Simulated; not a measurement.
# C on GdO (111), part 2 of 4

This session takes GdO and sets out to cut and relax a (111) slab, then find where and how strongly C adsorbs.

DFT PBE+U, scalar-relativistic, plane waves, PAW. The steps go on from the part before.

**5. Relaxing the clean slab**

File input.yaml:

```yaml
crystal:
  lattice:
    - [3.8164450472, 0.0, 0.0]
    - [-1.9082225236, 3.305138363, 0.0]
    - [0.0, 0.0, 24.0112572477]
  atoms:
    - { symbol: Gd, position: [0.3333333333, 0.6666666667, 0.354000622], spin: 7.72 }
    - { symbol: O, position: [0.6666666667, 0.3333333333, 0.3864449282] }
    - { symbol: Gd, position: [0.6666666667, 0.3333333333, 0.4837778469], spin: 7.72 }
    - { symbol: O, position: [0.0, 0.0, 0.5162221531] }
    - { symbol: Gd, position: [0.0, 0.0, 0.6135550718], spin: 7.72 }
    - { symbol: O, position: [0.3333333333, 0.6666666667, 0.645999378] }
basis:
  ecutwfc: 420
kpoints:
  mp_grid: { grid: [9, 9, 1] }
hamiltonian:
  xc: pbe
  hubbard: { sites: [{ species: Gd, l: f, u_eff: 6.0 }] }
scf:
  occupations: { method: gaussian, width: 0.1 }
  lower_state_search: "off"
output:
  forces: true
  eigenvalues: true
  populations: true
  write_density: true
  write_potential: true
  elf: true
  volumetric_format: npy
magnetization:
  spin_polarized: true
relax:
  adjacent_minimum: "off"
  f_tol: 0.03
  max_steps: 70
  constraints: [{ sites: [0, 1, 2] }]
efield:
  axis: 3
  dipole_correction: true
  ramp_width: 0.04
```

The run is started by

```sh
$ dft run input.yaml --threads 4 --pin off --max-ram 10240MiB --backend cpu --events-out ev --progress --plain --runs-dir out
```

The program printed:

```text
Warning: RAYON_NUM_THREADS=4 ignored (pool sized by the plan → 4); use --threads N
Gd: projections on atomic orbitals take those of the free atom [Kr 4d10] 4f7 5s2 5p6 5d1 6s2, of charge +0.00 (hamiltonian.pseudopotentials.projection_atoms); the dataset's partial waves leave at most 2.5e-4 of an orbital's norm unspanned inside its sphere
O: projections on atomic orbitals take those of the free atom [He] 2s2 2p4, of charge +0.00 (hamiltonian.pseudopotentials.projection_atoms); the dataset's partial waves leave at most 1.9e-8 of an orbital's norm unspanned inside its sphere
Engine: dft, x86_64-unknown-linux-gnu
Pseudopotentials: kind: paw
Pseudopotential: Gd, paw, valence charge 18, recommended cutoff 420 eV (normal), Gd.paw
Pseudopotential: O, paw, valence charge 6, recommended cutoff 420 eV (normal), O.paw
Functional definition: PBE
  parameter kappa = 0.804
  parameter beta = 0.06672455060314922
  exchange = pbe_x(kappa = kappa, mu = beta*pi^2/3)
  correlation = pbe_c(beta = beta)
Crystal: 6 atoms, lattice volume = 302.875 Å³
Basis set: ecut = 420 eV, 5937 PW (Γ), exchange–correlation on 54×54×324 points (8 copies of the dense FFT grid, shifted against one another)
Bands: 58, of which v1, the nominal top of the filled ones, is band 36 counted from 1 (35 counted from 0)
Symmetry: 6 space group operations
k-points: 12 of 81 (time reversal used)
Non-local potential: Gd, projectors of the file, l = 0: 3, l = 1: 2, l = 2: 2, l = 3: 3
Non-local potential: O, projectors of the file, l = 0: 2, l = 1: 2, l = 2: 1
PAW form: soft (Blöchl's): semilocal exchange-correlation on the pseudo side does not see the compensation charge
PAW one-centre angular grid: Gd, 590 points (default); XC on 64 Gauss nodes
PAW one-centre angular grid: O, 110 points (default); XC on 64 Gauss nodes
Initial density: superposition of atomic densities (neutral atoms: chi_scale 0, normalization atom)
Starting moments: Σ|m| = 23.16 μB on 3 of 6 sites
Initial wavefunctions: pseudopotential atomic-orbital guess
Functional: x = pbe(κ = 0.804, μ = 0.2195149727645171), c = pbe(β = 0.06672455060314922)
SCF iter   1: F=—  HF=-29707.092454 eV  |F-HF|=—  |Δ(HF+E_count)|=         —  Δρ=1.66e-1 (↑1.34e-1 ↓1.66e-1)  dr2=4.92e1  dr2_m=5.63e1  M=23.554 μB ∫|m|=23.652 μB  β_m=1.00  ethr=3.10e-3  p=0.000 e·Å  D=6.27e-8 V/Å  ΔV_dip=-0.00 eV  dr2_dipole=6.24e0  V_vac-E_F(+/−)=5.76/5.76 eV  ⟨swp⟩=6.5  Hψ=5479  notcnv=0
efield: sawtooth ramp at fractional position 0.9800 (placed from the atoms, in the widest stretch of the axis that holds none; the zero of the levels goes with the place), width 0.0400; the density the first Hamiltonian is built on has a dipole p = 0.000 e·Å; the dipole correction subtracts the counter field D = 6.27e-8 V/Å, which shifts the + side's vacuum level by -0.00 eV against the − side's; the planar-averaged density in the ramp window peaks in size at 5.2e-7 e/Å³
preconditioner: auto → none  [metal: Δε(μ)=0.076 eV  Ē_g=15.171 eV  σ=0.100 eV  W_gap=0.37  n_scr=58 (ndim 8)  ℏωp=17.3 eV  f_vac=0.545  D(μ)=2.06/eV (n_scr^D=8)  sad-step TF]
SCF iter   2: F=—  HF=-29690.180926 eV  |F-HF|=—  |Δ(HF+E_count)|=    1.69e1  Δρ=2.70e-2 (↑1.82e-2 ↓2.70e-2)  dr2=1.41e1  dr2_m=3.85e-1  M=23.514 μB ∫|m|=23.570 μB  β_m=1.00  ethr=3.10e-3  p=-0.000 e·Å  D=-2.13e-6 V/Å  ΔV_dip=0.00 eV  dr2_dipole=2.96e0  V_vac-E_F(+/−)=5.44/5.44 eV  ⟨swp⟩=3.5  Hψ=3582  notcnv=0  defer=101  κ⁻¹=1.0e0(r=1)
SCF iter   3: F=—  HF=-29705.944520 eV  |F-HF|=—  |Δ(HF+E_count)|=    1.58e1  Δρ=1.99e-1 (↑7.02e-2 ↓1.99e-1)  dr2=1.25e3  dr2_m=2.30e1  M=18.920 μB ∫|m|=19.211 μB  β_m=0.30  ethr=3.10e-3  p=-0.577 e·Å  D=-3.44e-1 V/Å  ΔV_dip=8.27 eV  dr2_dipole=5.68e2  V_vac-E_F(+/−)=9.50/1.23 eV  ⟨swp⟩=10.2  Hψ=5934  notcnv=0  defer=143  κ⁻¹=4.9e-3(r=2)
SCF iter   4: F=—  HF=-29701.931374 eV  |F-HF|=—  |Δ(HF+E_count)|=    4.01e0  Δρ=4.50e-2 (↑4.03e-2 ↓4.50e-2)  dr2=5.21e0  dr2_m=4.55e0  M=23.009 μB ∫|m|=23.188 μB  β_m=0.30  ethr=3.10e-3  p=-0.085 e·Å  D=-5.08e-2 V/Å  ΔV_dip=1.22 eV  dr2_dipole=2.68e-1  V_vac-E_F(+/−)=4.31/3.10 eV  ⟨swp⟩=5.3  Hψ=3939  notcnv=0  defer=121  κ⁻¹=9.3e-4(r=3)
SCF iter   5: F=—  HF=-29703.932406 eV  |F-HF|=—  |Δ(HF+E_count)|=    2.00e0  Δρ=3.31e-2 (↑2.76e-2 ↓3.31e-2)  dr2=3.14e0  dr2_m=2.33e0  M=23.301 μB ∫|m|=23.342 μB  β_m=1.00  ethr=3.10e-3  p=-0.014 e·Å  D=-8.54e-3 V/Å  ΔV_dip=0.20 eV  dr2_dipole=1.10e0  V_vac-E_F(+/−)=4.48/4.27 eV  ⟨swp⟩=5.0  Hψ=2915  notcnv=0  defer=111  κ⁻¹=7.6e-5(r=4)
SCF iter   6: F=—  HF=-29704.354700 eV  |F-HF|=—  |Δ(HF+E_count)|=   4.22e-1  Δρ=7.12e-3 (↑6.45e-3 ↓7.12e-3)  dr2=8.91e-1  dr2_m=1.33e-2  M=23.519 μB ∫|m|=23.598 μB  β_m=0.30  ethr=3.10e-3  p=0.002 e·Å  D=9.22e-4 V/Å  ΔV_dip=-0.02 eV  dr2_dipole=8.26e-2  V_vac-E_F(+/−)=3.93/3.95 eV  ⟨swp⟩=4.5  Hψ=3408  notcnv=0  defer=102  κ⁻¹=7.5e-5(r=5)
SCF iter   7: F=—  HF=-29705.191612 eV  |F-HF|=—  |Δ(HF+E_count)|=   8.37e-1  Δρ=4.58e-3 (↑4.04e-3 ↓4.58e-3)  dr2=5.51e-1  dr2_m=6.71e-3  M=23.528 μB ∫|m|=23.609 μB  β_m=1.20  ethr=1.24e-3  p=0.011 e·Å  D=6.29e-3 V/Å  ΔV_dip=-0.15 eV  dr2_dipole=1.46e-1  V_vac-E_F(+/−)=3.72/3.87 eV  ⟨swp⟩=3.3  Hψ=2063  notcnv=0  defer=101
Mixer restart at iter 7: flushing history
spin-set hold released at iteration 7 (site moments contracting): the magnetisation degrees of freedom join the quasi-Newton model from the next iteration; the mixer history was flushed
SCF iter   8: F=—  HF=-29706.537960 eV  |F-HF|=—  |Δ(HF+E_count)|=    1.35e0  Δρ=1.24e-2 (↑1.24e-2 ↓4.07e-3)  dr2=1.77e1  dr2_m=7.37e-2  M=23.110 μB ∫|m|=23.446 μB  β_m=1.20  ethr=7.66e-4  p=-0.199 e·Å  D=-1.19e-1 V/Å  ΔV_dip=2.85 eV  dr2_dipole=8.58e0  V_vac-E_F(+/−)=5.79/2.93 eV  ⟨swp⟩=5.5  Hψ=4236  notcnv=0  defer=155  κ⁻¹=1.0e0(r=1)
SCF iter   9: F=—  HF=-29705.644925 eV  |F-HF|=—  |Δ(HF+E_count)|=   8.93e-1  Δρ=3.11e-3 (↑3.11e-3 ↓2.63e-3)  dr2=1.66e-1  dr2_m=1.11e-3  M=23.554 μB ∫|m|=23.686 μB  β_m=1.20  ethr=7.66e-4  p=-0.010 e·Å  D=-6.01e-3 V/Å  ΔV_dip=0.14 eV  dr2_dipole=3.76e-3  V_vac-E_F(+/−)=4.22/4.08 eV  ⟨swp⟩=4.9  Hψ=2892  notcnv=0  defer=125  κ⁻¹=4.6e-3(r=2)
SCF iter  10: F=—  HF=-29705.772411 eV  |F-HF|=—  |Δ(HF+E_count)|=   1.27e-1  Δρ=1.68e-3 (↑1.68e-3 ↓1.53e-3)  dr2=3.34e-2  dr2_m=2.26e-4  M=23.553 μB ∫|m|=23.690 μB  β_m=1.20  ethr=2.30e-4  p=-0.010 e·Å  D=-6.11e-3 V/Å  ΔV_dip=0.15 eV  dr2_dipole=5.03e-4  V_vac-E_F(+/−)=3.98/3.83 eV  ⟨swp⟩=3.2  Hψ=2150  notcnv=0  defer=121  κ⁻¹=5.1e-4(r=3)
SCF iter  11: F=—  HF=-29705.965356 eV  |F-HF|=—  |Δ(HF+E_count)|=   1.93e-1  Δρ=8.11e-4 (↑8.11e-4 ↓7.54e-4)  dr2=1.08e-2  dr2_m=1.36e-4  M=23.573 μB ∫|m|=23.708 μB  β_m=1.20  ethr=4.64e-5  p=-0.007 e·Å  D=-4.09e-3 V/Å  ΔV_dip=0.10 eV  dr2_dipole=2.83e-3  V_vac-E_F(+/−)=3.98/3.88 eV  ⟨swp⟩=2.2  Hψ=2476  notcnv=0  defer=121  κ⁻¹=2.9e-4(r=4)
SCF iter  12: F=—  HF=-29706.041004 eV  |F-HF|=—  |Δ(HF+E_count)|=   7.56e-2  Δρ=3.47e-4 (↑3.47e-4 ↓3.45e-4)  dr2=1.93e-3  dr2_m=5.04e-5  M=23.573 μB ∫|m|=23.713 μB  β_m=1.20  ethr=1.50e-5  p=-0.013 e·Å  D=-7.56e-3 V/Å  ΔV_dip=0.18 eV  dr2_dipole=4.97e-4  V_vac-E_F(+/−)=3.95/3.77 eV  ⟨swp⟩=2.0  Hψ=2565  notcnv=0  defer=121  κ⁻¹=5.7e-5(r=5)
SCF iter  13: F=—  HF=-29706.054852 eV  |F-HF|=—  |Δ(HF+E_count)|=   1.38e-2  Δρ=1.31e-4 (↑1.31e-4 ↓1.30e-4)  dr2=2.73e-4  dr2_m=4.75e-6  M=23.566 μB ∫|m|=23.710 μB  β_m=1.20  ethr=2.68e-6  p=-0.015 e·Å  D=-8.99e-3 V/Å  ΔV_dip=0.22 eV  dr2_dipole=7.34e-5  V_vac-E_F(+/−)=3.94/3.72 eV  ⟨swp⟩=2.2  Hψ=2464  notcnv=0  defer=121  κ⁻¹=6.1e-6(r=6)
SCF iter  14: F=—  HF=-29706.055418 eV  |F-HF|=—  |Δ(HF+E_count)|=   5.66e-4  Δρ=7.55e-5 (↑7.55e-5 ↓7.31e-5)  dr2=5.42e-5  dr2_m=7.12e-7  M=23.568 μB ∫|m|=23.712 μB  β_m=1.20  ethr=3.79e-7  p=-0.014 e·Å  D=-8.36e-3 V/Å  ΔV_dip=0.20 eV  dr2_dipole=3.01e-6  V_vac-E_F(+/−)=3.93/3.73 eV  ⟨swp⟩=2.4  Hψ=2173  notcnv=0  defer=121  κ⁻¹=1.5e-6(r=7)
SCF iter  15: F=—  HF=-29706.055464 eV  |F-HF|=—  |Δ(HF+E_count)|=   4.56e-5  Δρ=3.61e-5 (↑3.61e-5 ↓3.32e-5)  dr2=1.68e-5  dr2_m=1.18e-7  M=23.568 μB ∫|m|=23.712 μB  β_m=1.20  ethr=3.12e-8  p=-0.014 e·Å  D=-8.19e-3 V/Å  ΔV_dip=0.20 eV  dr2_dipole=6.52e-6  V_vac-E_F(+/−)=3.93/3.73 eV  ⟨swp⟩=26.2  Hψ=17187  notcnv=0  κ⁻¹=1.6e-7(r=8)
SCF iter  16: F=-29706.055456 eV  HF=-29706.055459 eV  |F-HF|=2.57e-6  |Δ(HF+E_count)|=   4.57e-6  Δρ=1.87e-5 (↑1.69e-5 ↓1.87e-5)  dr2=1.94e-6  dr2_m=2.96e-8  M=23.567 μB ∫|m|=23.712 μB  ethr=2.33e-8  p=-0.014 e·Å  D=-8.39e-3 V/Å  ΔV_dip=0.20 eV  dr2_dipole=4.11e-8  V_vac-E_F(+/−)=3.93/3.73 eV  ⟨swp⟩=14.7  Hψ=12550  notcnv=0
SCF 1 converged in 16 iterations: F = -29706.055456 eV  dr2 = 1.94e-6
  Residual-converged pass: ⟨swp⟩=1.2  Hψ=1492  notcnv=0  max |occ|·‖R‖ = 7.0e-9 eV (tolerance 1.0e-8 eV)  dr2=1.94e-6  dr2_m=2.96e-8  dr2_onsite=1.69e-5  max |Δocc| = 1.9e-11
relax step   1: F+E_penalty+E_count = -29706.05545636 eV  Δ(F+E_penalty+E_count) = +0.000e0 eV  max|allowed force component| = 1.533e0 eV/Å  Δτ_max = 0.0000 Å  (16 SCF iters, dr2 threshold 2.25e-5 eV, accepted)
[... 17 lines left out ...]
relax step   2: F+E_penalty+E_count = -29706.20243885 eV  Δ(F+E_penalty+E_count) = -1.470e-1 eV  max|allowed force component| = 6.520e-1 eV/Å  Δτ_max = 0.1948 Å  (10 SCF iters, dr2 threshold 1.00e-4 eV, accepted)
[... 14 lines left out ...]
relax step   3: F+E_penalty+E_count = -29706.23111262 eV  Δ(F+E_penalty+E_count) = -2.867e-2 eV  max|allowed force component| = 5.225e-2 eV/Å  Δτ_max = 0.1215 Å  (10 SCF iters, dr2 threshold 2.66e-5 eV, accepted)
[... 15 lines left out ...]
relax step   4: F+E_penalty+E_count = -29706.23152682 eV  Δ(F+E_penalty+E_count) = -4.142e-4 eV  max|allowed force component| = 3.287e-2 eV/Å  Δτ_max = 0.0141 Å  (10 SCF iters, accepted)
[... 14 lines left out ...]
relax step   5: F+E_penalty+E_count = -29706.23162695 eV  Δ(F+E_penalty+E_count) = -1.001e-4 eV  max|allowed force component| = 1.786e-2 eV/Å  Δτ_max = 0.0042 Å  (9 SCF iters, accepted)
WARN: The output density's exchange-correlation potential varies sharply where the density is thin. Do not read a vacuum level from v_tot or v_xc, or from such a field of the output density. On a cell that repeats whose density bears no net charge and no dipole along the vacuum's axis use v_es (v_loc + v_h of the components); under efield.dipole_correction with no amplitude use v_es + v_field, which holds any external_charges[].barrier, or the levels of the report's work_function block, which leave it out; under a non-zero efield.amplitude the vacuum is tilted and has no level; on a cell that repeats and bears such a dipole with no correction it is tilted too, and efield.dipole_correction with no amplitude gives each side of its ramp a level where efield: is served; in a cell that repeats whose density bears a net charge (total_charge, or a fill off its count) it is curved and has none; of a slab under crystal.periodic whose density bears no net charge use v_es, which has a level on each side, short of where the two are joined; of another it falls or rises all the way out and has none; of a slab beside external_charges read slab_vacuum_level instead, which it has where they leave it neutral. The grid or the basis barely resolves most such structure, and the values can differ between equally converged runs; as a rule a tighter scf.convergence.dr2_threshold does not remove it. Where the density itself ripples (under the LDA too) a higher basis.ecutwfc lessens it. The files hold the spikes' plane waves up to the density's cutoff. Files: v_tot_of_output_density and the like, and their columns of v_z.tsv (output.write_potential); v_xc_of_output_density and the like, and their columns of v_comp_z.tsv (output.write_potential_components). Measured: with its Gaussian average of σ = 0.25 Å subtracted twice, the exchange-correlation potential is over 0.1 eV at 1003 of the grid points where the equally averaged density (valence and model cores) is under 1e-3 e/Å³, and 0.515 eV at the most among them, at an averaged density of 5.4e-8 e/Å³. The input density's (outcome.potential() and, of a run that writes arrays, v_tot and v_xc) is over 0.1 eV, so measured, at 256 points of its own thin density, 0.258 eV at the most. See output.write_potential in the manual, Limitations
SCF converged after 9 iterations
Stability not checked: this state was not tested for a lower state beside it, because the mixer in use, unlike msr1, does not test its closes by its own steps (another_mixer; see scf.mixing.algorithm and scf.lower_state_search)
Magnetization: 23.5404 μB (47.7702 up, 24.2298 down)
Absolute magnetization: 23.6682 μB (∫|ρ↑−ρ↓|, with the PAW one-centre terms)
Spin contamination: 0.0318 ħ² per cell (⟨S²⟩ above its minimum at these occupations)
Per-site moments (μB) at R_I (Å): [(7.067425955164209, 0.9640478714686657), (-0.002191935231111075, 0.9640478714686657), (7.001264527005456, 0.9626409905694537), (-0.005666716549075578, 0.9626409905694537), (6.918756038972885, 0.9341959565864687), (-0.026335721266351277, 0.9341959565864687)]
Free energy (F): -29706.231627 eV
Harris-Foulkes:  -29706.231627 eV  (|F-HF|=5.89e-10)
Internal energy: -29706.219397 eV  (E = F + TS)
E sigma→0 (E₀):  -29706.225512 eV
Entropy (-TS):   -0.012230 eV (-2.038 meV/atom)
Fermi energy:    3.121489 eV
Dipole field:    D = 0.054623 V/Å  (p = 0.091427 e·Å, saw-weighted, corrected)
Work function:   Φ+ = 2.4158 eV   Φ− = 3.7274 eV
Levels:          The Fermi level and band energies are counted from a zero that moves with the ramp; work functions are not
--- Per-component energies (eV) ---
  E_band       = -842.778884
  E_kinetic    = 1737.709138
  E_local      = -66452.844126  (includes V_loc(G=0)·N_el)
  E_nonlocal   = 999.300363
  E_hartree    = 32195.565451
  E_xc         = -925.307346
  E_vxc        = -1046.301738  (∫ρ·V_xc dr)
  E_hubbard    = 0.296085  (on-site DFT+U / exact-exchange correction)
  E_vhub       = -62.620486  (the Hubbard potential's part of the band-sum identity)
  E_paw        = -19815.841861  (= ΣΔE_a)
  E_vpaw       = -410.032591  (= ΣTr[D̂ρ^β])
  E_aug_tail   = 0.007256  (compensation charges beyond the density's cutoff)
  E_efield     = 0.002497  (sawtooth field / dipole correction)
  E_vefield    = 0.869731  (∫n·V_field dr)
  E_ewald      = 22554.893144
  E_smearing   = -0.012230  (= −TS)
  E_closure    = -0.000000  (closes the sum)
  Σ components = -29706.231627   (vs F -29706.231627, Δ=0.00e0)
--- Forces (eV/Å), atoms counted from 1 ---
  atom   1  Gd     0.00000000     0.00000000     0.44048528
  atom   2  O      0.00000000    -0.00000000    -0.29465964
  atom   3  Gd     0.00000000     0.00000000    -0.15583159
  atom   4  O      0.00000000    -0.00000000     0.01786302
  atom   5  Gd     0.00000000     0.00000000    -0.00506174
  atom   6  O      0.00000000    -0.00000000    -0.00281460
  max |Σ_I F_I| component: 1.93e-5 eV/Å
--- Band table (eV; the first three rows and the last of 24) ---
  k-point 0 ↑: bands = ["-43.2950", "-43.1568", "-42.8767", "-21.0831", "-20.7415", "-20.5121", "-20.5121", "-20.4227", "-20.4227", "-20.4158", "-20.1178", "-20.1178", "-16.3794", "-16.0231", "-15.6575", "-5.9953", "-5.9953", "-5.9834", "-5.9343", "-5.9343", "-5.9102", "-5.8464", "-5.8419", "-5.8419", "-5.8303", "-5.7541", "-5.7541", "-5.7485", "-5.7238", "-5.5668", "-5.5449", "-5.5449", "-5.4989", "-5.4989", "-5.4104", "-5.3974", "-2.8226", "-2.7131", "-2.6500", "-2.6500", "-2.4366", "-2.4366", "-2.1681", "-2.1681", "-1.4488", "0.8329", "2.1569", "3.0657", "4.1972", "4.6376", "4.8792", "4.8792", "5.0260", "5.0260", "5.7824", "5.7824", "5.8266", "6.0535"]
[... 3 lines left out ...]
Occupation matrices written to <dir>
--- Relaxed structure (5 steps of the walk, 5 accepted, 0 SCFs on fresh bases) ---
  F+E_penalty+E_count = -29706.23162695 eV   max|allowed force component| = 1.786e-2 eV/Å
  atoms:
    - { symbol: Gd, position: [0.3333333333333333, 0.6666666666666666, 0.354000622] }
    - { symbol: O, position: [0.6666666666666667, 0.3333333333333333, 0.3864449282] }
    - { symbol: Gd, position: [0.6666666666666667, 0.3333333333333333, 0.48377784690000003] }
    - { symbol: O, position: [2.8810805029251948e-19, -1.152432201170077e-19, 0.5157935047521621] }
    - { symbol: Gd, position: [2.479003805688035e-19, -9.916015222752167e-20, 0.6131862445893361] }
    - { symbol: O, position: [0.3333333333333333, 0.6666666666666666, 0.6349809076151621] }
--- Löwdin populations: 6 sites ---
  site symbol       q [e]    m [muB]
     0     Gd     17.4135     8.1370
     1      O      6.6331     0.0010
     2     Gd     17.2385     7.7379
     3      O      6.6379     0.0001
     4     Gd     17.1072     7.4811
     5      O      6.6647    -0.0130
  spilling = 0.004240 (of n_electrons = 72.000000)
```

Wall time 95 s (4 threads of Intel Xeon Platinum 8259CL at 2.50GHz (Skylake/Cascade Lake), shared host); peak memory 1 GiB.

Relaxation path:

```
step  E - E(step 1) (eV/cell)  largest force component (eV/Å)
   1                   0.0000                          1.5325
   2                  -0.1470                          0.6520
   3                  -0.1757                          0.0523
   4                  -0.1761                          0.0329
   5                  -0.1762                          0.0179
```

Step 1 is the start.

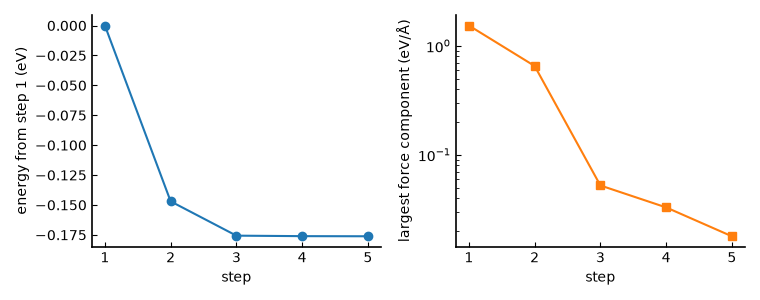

Energy and largest force along the relaxation.

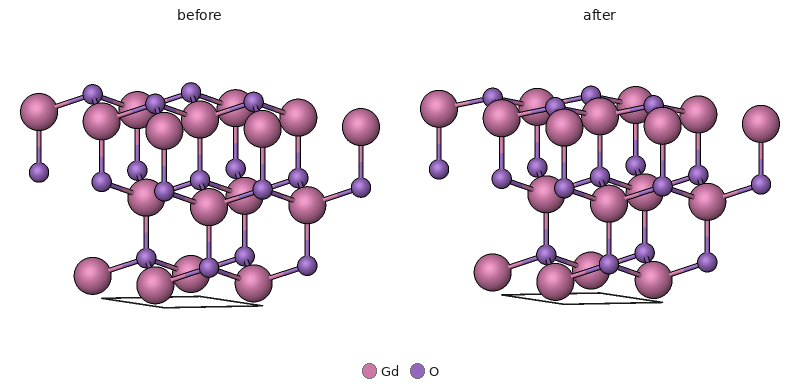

The structure before (left) and after (right) the relaxation, drawn at the same scale.

The cell repeats along c, and a dipole correction in the vacuum removes the field between the copies.

Atoms 1, 2, 3 (counted from 1; the input counts from 0) are held at their places.

From the log: work function 2.42 eV (top face), 3.73 eV (bottom face); dipole along +c 0.091 e·Å per cell.

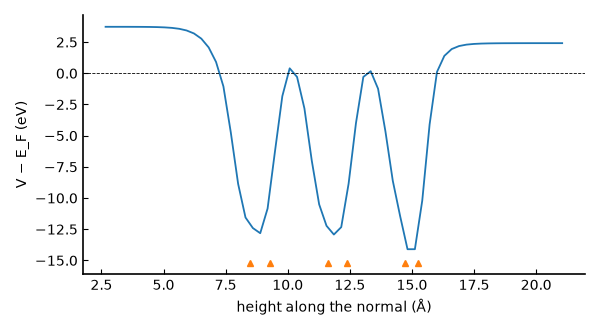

Plane-averaged electrostatic potential energy of an electron across the slab, counted from the Fermi level; triangles mark the atomic planes. The flat parts are the vacuum levels.

By site:

| atom | moment in the atom's sphere (μB) | Löwdin electrons |
| --- | --- | --- |
| Gd1 | 7.07 | 17.41 |
| O2 | 0.00 | 6.63 |
| Gd3 | 7.00 | 17.24 |
| O4 | -0.01 | 6.64 |
| Gd5 | 6.92 | 17.11 |
| O6 | -0.03 | 6.66 |

The Löwdin counts miss 0.31 of the 72 electrons, which the atomic orbitals do not span, so they are no charges.

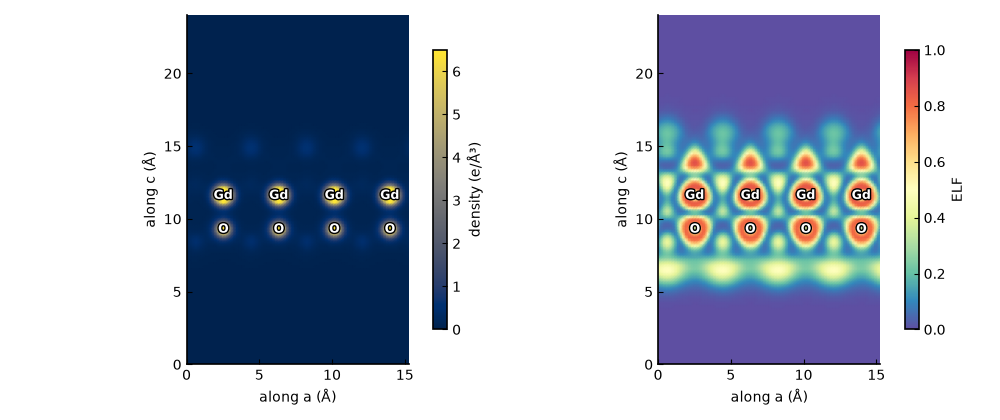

Density (left) and ELF (right) in a lattice plane of the grid's cell (edges 3.82 and 24.01 Å, at 0.333 of the third edge), which holds O and Gd. Only atoms in the plane are labelled; the density scale stops at 6.50 e/Å³. Both are smooth fields of the valence electrons: close to the nuclei they are not physical.

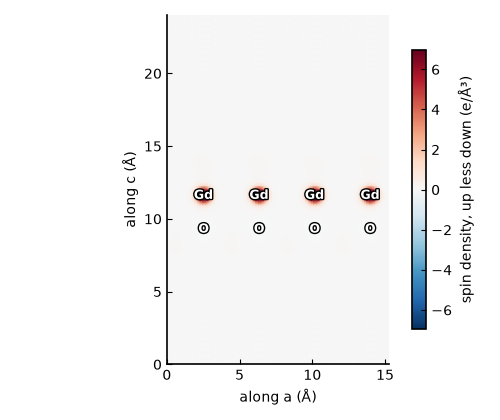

Spin density in a lattice plane of the grid's cell (edges 3.82 and 24.01 Å, at 0.333 of the third edge), which holds O and Gd.

The highest ELF values outside the cores: 0.96 outside the outer layer, 2.6 Å from Gd; 0.92 between the atoms, 2.2 Å from Gd; 0.83 in the shell around O, 0.6 Å from O.

[end of part 2 of 4]
